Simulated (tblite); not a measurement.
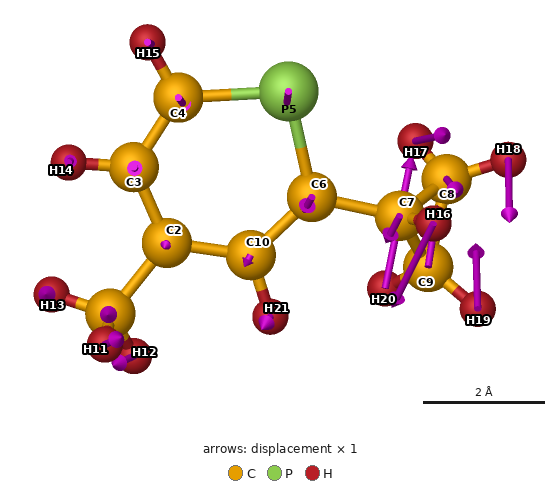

This is a relaxation of C9H11P. The starting structure is drawn; purple arrows show the displacements, at their true length. The two geometries are superimposed by the best rigid fit.

The picture is a ball-and-stick view, seen at a tilt.

All numbers below come from tblite 0.8.0, GFN2-xTB geometry optimisation, gas phase. 

**Which element moves most?**

Hydrogen: up to 2.28 Å, against 1.17 Å for phosphorus.

**Describe the change and its energy.**

The energy falls by 0.562 eV in 147 geometry steps. The atom that moves furthest after the best rigid fit is an H atom (2.28 Å). Largest moves by element: H 2.28 Å, P 1.17 Å, C 1.13 Å. Among the contacts that change: C–P 1.865 → 1.753 Å, C–P 1.835 → 1.729 Å, C–C 1.421 → 1.388 Å, C–C 1.502 → 1.478 Å. Among the angles between lasting bonds that change: C–C–C 123.4° → 118.6°, P–C–C 115.4° → 118.1°, C–C–H 119.6° → 116.9°. Among other motions, torsion angles change about C–C by about 100°.
